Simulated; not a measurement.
# Where the states of amorphous InGaZnO₄ at 5.72 g/cm³ lie

Amorphous InGaZnO₄ at 5.72 g/cm³. The cell has 84 atoms. It was melted and quenched with a machine-learned potential, then relaxed with the functional used here. Computed with PBE (a plane-wave cutoff of 420 eV and the Γ point alone). The curves show what each element contributes.

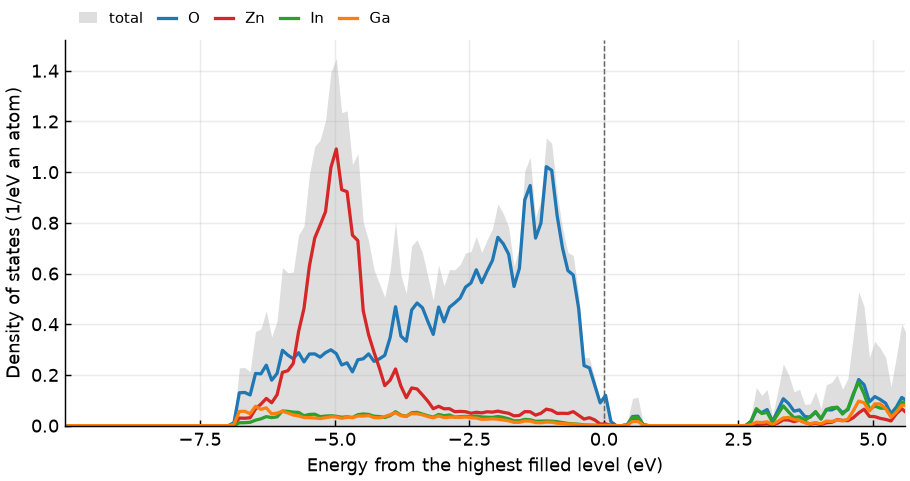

The gap between the highest filled and the lowest empty level is 0.6 eV. Only the Γ point was run; other k-points may narrow this a little. The uppermost 1.5 eV of filled states are almost all O p. Above the gap the curves fall short of the total, since atomic orbitals describe the empty states only in part. The lone peak at 0.6 eV is a single level: the Γ point catches only the bottom of that band, and more k-points would fill the empty stretch above it. Gaps from PBE are as a rule too small. Spin–orbit coupling is left out. This cell is one sample of the disorder; single levels at the edges of the gap, and with them its width, differ from sample to sample.

Cost of the run (SCF and DOS, PBE, ZnInGaO4, 84 atoms, k-mesh 1×1×1, cutoff 420 eV): 25 s of wall time on 4 threads of Arm Neoverse V1, shared host.
